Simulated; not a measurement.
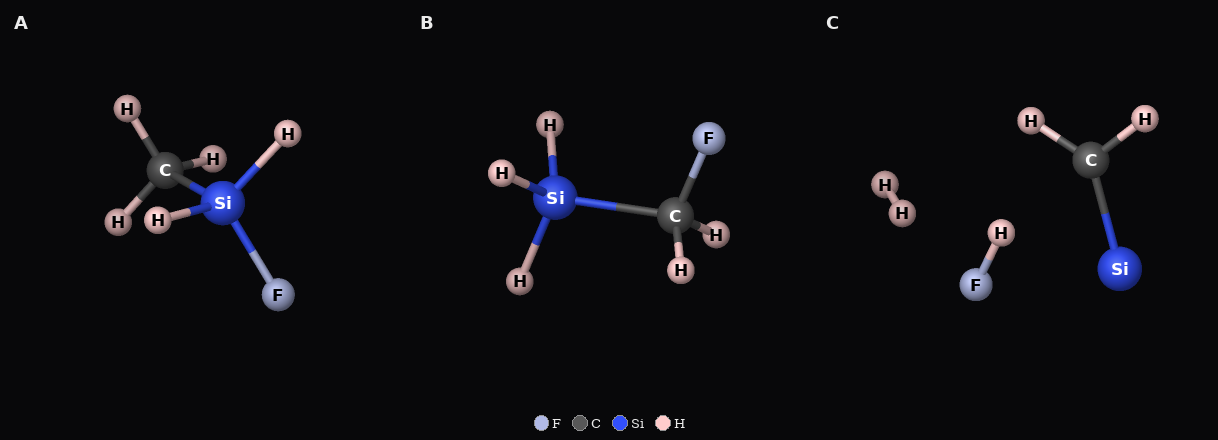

3 stationary structures of one formula. Geometries: PBE-D4/def2-SVP. Electronic energies: PBE-D4/def2-SVP, without zero-point energy. No frequency run is at hand to confirm each as a minimum. Each is one conformer, not always the lowest.

Which is lowest in energy, and by how much?

A is lowest (Cs); B lies 2.257 eV above it (Cs), C lies 4.685 eV above it (C1).

Timing: 3 timed runs behind this (inputs of 8 atoms) needed 4.5 to 68 s of wall time each, on 2 threads of Arm Neoverse V1. The hosts were shared, so the times are rough. The program was a development build.
